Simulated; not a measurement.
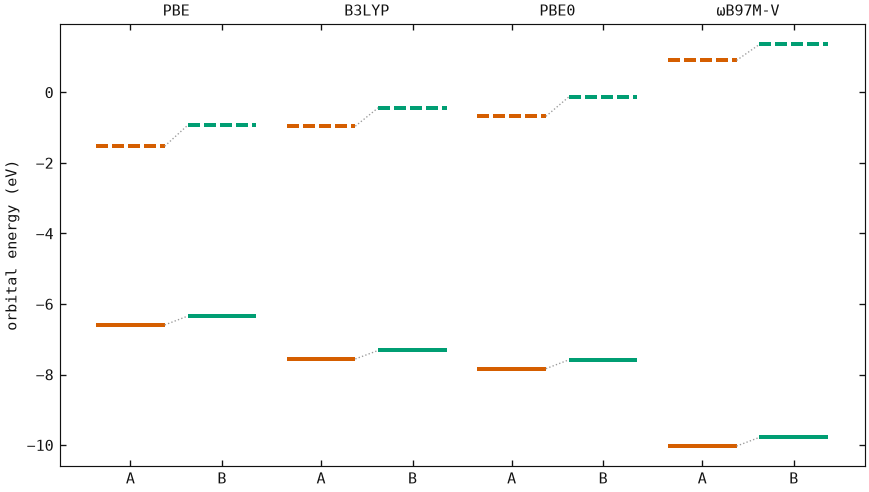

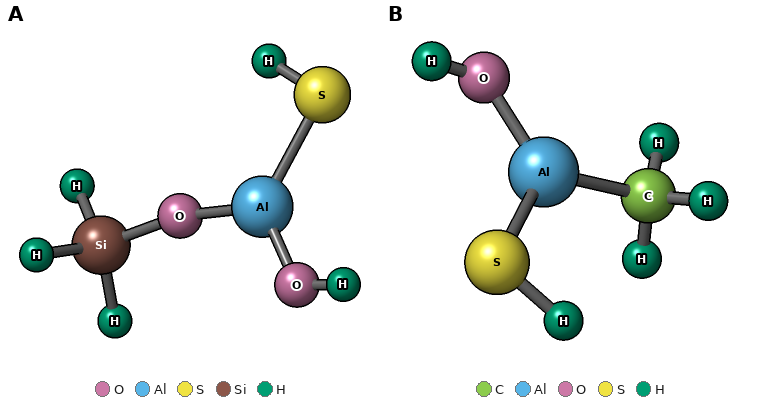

One change: A, AlSiH₅SO₂ (SMILES [OH][Al]([SH])[O][SiH3]), becomes B, CH₅AlOS (SMILES [CH3][Al]([OH])[SH]). SiH₃O (bound through O) on Al is replaced by CH₃. HOMO (solid) and LUMO (dashed) computed in def2-TZVPP at PBE0-D4/def2-TZVP geometries, both minima by their frequencies, gas phase. Empty levels above zero depend strongly on the basis.

### What does the change do to HOMO and LUMO?

PBE: the HOMO rises by 0.25 eV, the LUMO rises by 0.59 eV, and the separation goes from 5.07 to 5.41 eV. B3LYP: the HOMO rises by 0.24 eV, the LUMO rises by 0.52 eV, and the separation goes from 6.60 to 6.88 eV. PBE0: the HOMO rises by 0.25 eV, the LUMO rises by 0.55 eV, and the separation goes from 7.15 to 7.45 eV. ωB97M-V: the HOMO rises by 0.25 eV, the LUMO rises by 0.45 eV, and the separation goes from 10.94 to 11.14 eV.

### Do the functionals agree on the effect?

They agree on the direction for both levels; the HOMO shift lies between 0.24 and 0.25 eV and the LUMO shift between 0.45 and 0.59 eV, while the separations themselves differ by up to 5.9 eV between functionals.

Known limits of this run: one conformer of each flexible molecule.
